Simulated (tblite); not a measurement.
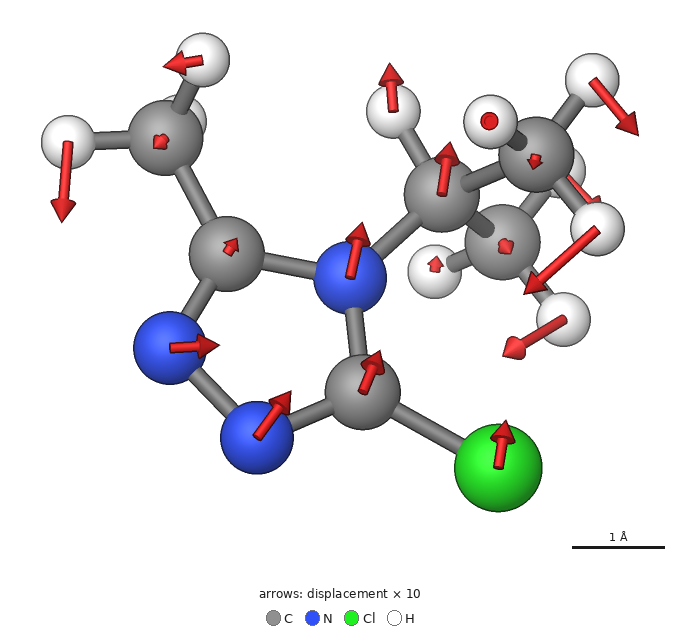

A relaxation of C$_{6}$H$_{10}$ClN$_{3}$. The starting structure is drawn; red arrows show the displacements, magnified 10 times. The two geometries are superimposed by the best rigid fit.

The picture is a ball-and-stick view, seen at a tilt.

Theory: GFN2-xTB geometry optimisation, gas phase (tblite). 

### What did the optimiser do to the structure, and how much energy did it gain?

An H atom moves most after the best rigid fit: 0.11 Å. Largest moves by element: H 0.11 Å, N 0.07 Å, C 0.07 Å, Cl 0.06 Å. Near-neighbour distances that change, for instance: N–N 1.390 → 1.342 Å, C–C 1.497 → 1.480 Å, C–N 1.315 → 1.298 Å, C–N 1.356 → 1.369 Å. Among the angles between lasting bonds that change: C–C–H 105.1° → 108.8°, N–C–C 113.6° → 110.6°, C–C–H 110.7° → 107.9°. The energy falls by 3.07 kcal/mol in 50 geometry steps.

Cost: the GFN2-xTB geometry optimisation behind this (20 atoms in its input) took 0.34 s (wall time) on one thread of Intel Xeon 6975P-C, with a peak memory of 0.18 GiB. The host was shared with other jobs, which can slow a run.
